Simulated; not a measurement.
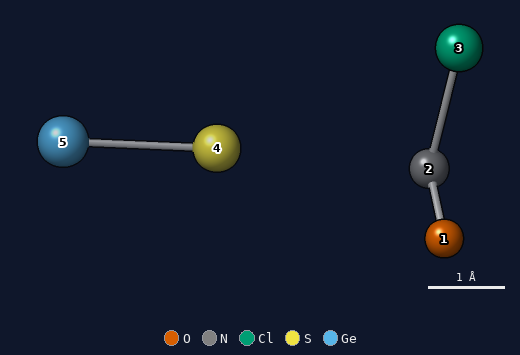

Figure 1. The structure (ball-and-stick view, seen on its broad side; atoms are numbered from 1 in the order of the input). Sticks mark near contacts. Bond lengths as drawn: Cl–N 1.80 Å, Ge–S 2.04 Å and N–O 1.16 Å.

## GeNSClO: single-point calculation

- system: GeNSClO, SMILES O=NCl.[S+]#[Ge-]
- method: BHLYP/def2-SVPD, RKS, dispersion D3(BJ)

The geometry comes from this level: GFN2-xTB.

## The input
```yaml
crystal:
  periodic: [false, false, false]
  atoms:
    - symbol: O
      position_ang: [2.006550, 0.289880, 0.198050]
    - symbol: "N"
      position_ang: [1.233940, 0.405440, -0.662860]
    - symbol: Cl
      position_ang: [0.543540, 2.062460, -0.848160]
    - symbol: S
      position_ang: [-1.084070, -0.855570, 0.324910]
    - symbol: Ge
      position_ang: [-2.699950, -1.902210, 0.988050]
basis:
  gaussian: {orbitals: def2-SVPD}
magnetization: {spin_polarized: false, initial_magnetization: 0}
hamiltonian: {xc: {name: BHLYP}, dispersion: d3bj}
```

Run on 1 thread of Intel Xeon @ 2.50GHz (Skylake/Cascade Lake), 189 GiB of memory available, shared host.

Command:
```bash
dft run input.yaml --threads 1 --pin off --max-ram 2610MiB --events-out events.jsonl --progress --plain --runs-dir runs
```

## Log
```
Functional definition: BHLYP
  name "BHLYP"
  parameter a = 0.5
  exchange = (1 - a)*b88_x + a*exact_x
  correlation = lyp_c
1277 factors; integrals over basis functions are off by at most 6.0e-4 eV
mean field evaluation 1: about -83387.8890 eV, gradient 3.8e1 eV
mean field evaluation 2: about -83379.7365 eV, gradient 6.9e1 eV
mean field evaluation 4: about -83391.4477 eV, gradient 4.4e0 eV
mean field evaluation 8: about -83391.6283 eV, gradient 5.8e-1 eV
mean field evaluation 16: about -83391.6295 eV, gradient 2.9e-4 eV
mean field -83391.62946005 eV, -3064.5858577804 hartree, gradient 8.0e-6 eV, S^2 0.000000; 0 other end points of the search recorded, 0 dependent functions left out
reference -83391.62964172 eV, -3064.5858644567 hartree; 40, 40 occupied and 95, 95 virtual orbitals, 1277 factors
Total energy: -83391.85340957 eV, -3064.5940877733 hartree
```

## Results in brief

```json
{"quantity": "outcome", "value": "converged"}
{"quantity": "total energy", "value": "−3064.594088 hartree"}
{"quantity": "SCF energy", "value": "−3064.585864 hartree"}
{"quantity": "dispersion energy", "value": "−0.008223 hartree"}
{"quantity": "basis functions", "value": "135"}
{"quantity": "SCF solution under orbital rotations", "value": "stable"}
{"quantity": "wall time", "value": "12 s"}
{"quantity": "peak memory", "value": "0.34 GiB"}
```
